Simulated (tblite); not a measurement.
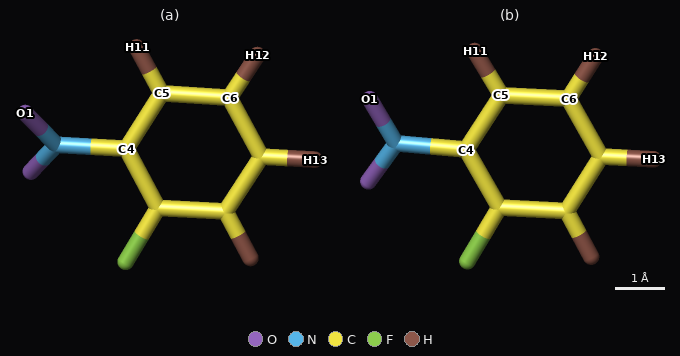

The structure of C6H4FNO2 before (left) and after (right) a relaxation, at one scale.

Style: stick. Shown at a tilt.

The calculation used GFN2-xTB geometry optimisation, gas phase in tblite 0.8.0. 

Q: What changed between the two?

A: An O atom moves most after the best rigid fit: 0.38 Å. Largest moves by element: O 0.38 Å, H 0.10 Å, F 0.07 Å, C 0.06 Å, N 0.03 Å. Among the contacts that change: N–O 1.257 → 1.207 Å, N–O 1.235 → 1.212 Å, C–H 1.095 → 1.079 Å, C–C 1.398 → 1.383 Å. Bond angles that change, for instance: N–C–C 119.1° → 122.3°, C–C–H 120.9° → 118.1°. Among other motions, torsion angles change about C–N by about 20°. The energy falls by 0.163 eV in 48 geometry steps.
